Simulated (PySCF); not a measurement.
```xyz
16
charge 0, multiplicity 1
C     3.5489   -0.5532   -0.0376
C     2.3708   -0.7632    0.0628
C     0.9969   -1.0233    0.1817
N     0.4581   -2.2050    0.2933
N    -0.8700   -2.0411    0.3870
C    -1.1305   -0.7699    0.3324
C    -2.4786   -0.1671    0.4100
N     0.0257   -0.0374    0.1974
Si    0.2096    1.7014    0.0860
H     4.5796   -0.3809   -0.1284
H    -2.6974    0.3979   -0.4951
H    -2.5434    0.5085    1.2622
H    -3.2091   -0.9628    0.5241
H    -0.2405    2.2413    1.3684
H     1.6225    1.9368   -0.1708
H    -0.6504    2.1270   -1.0173
```

What structure does this define?

The molecule is C5H7N3Si. SMILES: `C#Cc1nnc(C)n1[SiH3]`. Independent rings (smallest set): 1 of 5 members, 1 of them aromatic. Among its groups: alkyne, Si–H bond, Si–N bond. Coordination: 2 C linear; 2 C trigonal planar; 2 N bent; 1 C tetrahedral; 1 N trigonal planar; 1 Si tetrahedral.

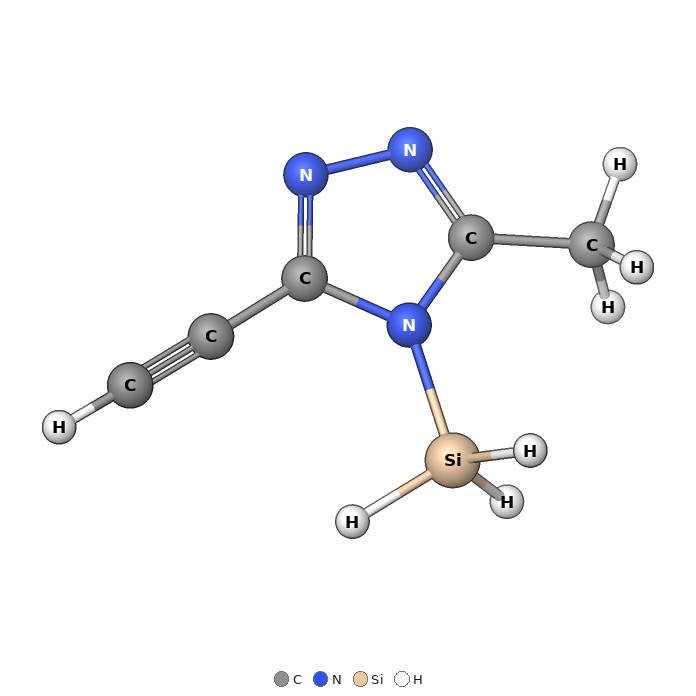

Simulated data, not a measurement (program: PySCF).

The TDDFT CAM-B3LYP/def2-SVPD run behind this (16 atoms in its input) took 2.5 min of wall time on one thread (processor not recorded).
